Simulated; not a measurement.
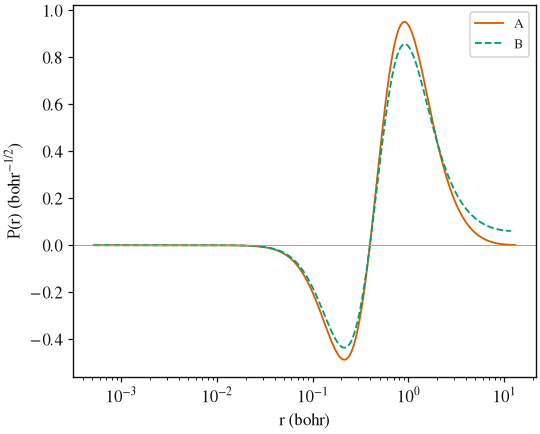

A free Bk atom was computed in two configurations: [Rn] 5f11 (open shells shared over both j by 2j + 1); [Rn] 5f9 7s2 (open shells shared over both j by 2j + 1). Level of theory: Dirac Kohn-Sham, BLYP, spin-unpolarised, spherical densities, finite nucleus. Computed with the in-house radial solver.

The plot shows P(r) = r R(r) of the 5f7/2 orbital in both runs (large components where relativistic).

**Which curve belongs to which run?**

A is [Rn] 5f9 7s2 (open shells shared over both j by 2j + 1) (⟨r⟩ = 1.29 bohr, eigenvalue −2.63 eV); B is [Rn] 5f11 (open shells shared over both j by 2j + 1) (⟨r⟩ = 3.03 bohr, eigenvalue −0.165 eV). The orbital is smaller where the other electrons screen the nucleus less.

Timing: of two timed runs behind this, the shorter needed 0.21 s of wall time and the longer 1.5 s, on one thread (processor not recorded).
